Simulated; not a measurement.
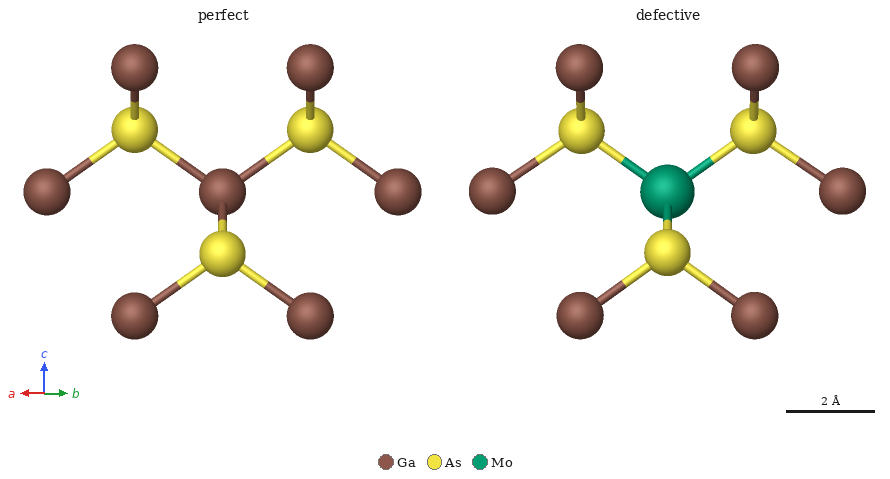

Left: perfect GaAs. Right: the same region with one point defect, after relaxing the atoms in a supercell of 128 sites. The picture is a ball-and-stick view of the atoms within 4.6 Å of one point, in a slice 5.0 Å thick across the line of sight, seen along [110].

Computed with DFT, PBEsol, PAW, plane waves. Settings: plane-wave cutoff 420 eV; k-point mesh 1 × 1 × 1; mesh shifted by (0.25, 0.25, 0.25); no spin polarisation. Fermi-Dirac smearing of 0.01 eV. A uniform background neutralises the charged cell. The axes drawn are those of the host's conventional cell.

### Which defect is it?

A gallium atom is replaced by molybdenum.

The charge state of the cell is −1.

### What does the relaxation do around it?

In the host the Ga atom has 4 As at 2.45 Å; the Mo atom ends with 4 As at 2.40 to 2.41 Å. Of the host's atoms, an arsenic atom moves furthest from its site, by 0.05 Å.

Limits of the set-up: the cell is charged, on a uniform background, and energies carry no finite-size correction.

Timing: the PBEsol relaxation behind this (128 atoms in its input) took 21 s (wall time) on one NVIDIA GB300 GPU, with 8 threads of Arm Neoverse V2. The command was `dft run in.yaml --threads 8 --pin off --max-ram 118750MiB --runs-dir r --events-out ev --progress --plain --backend cuda --devices 0,`. The machine was shared, and the program was a development build.
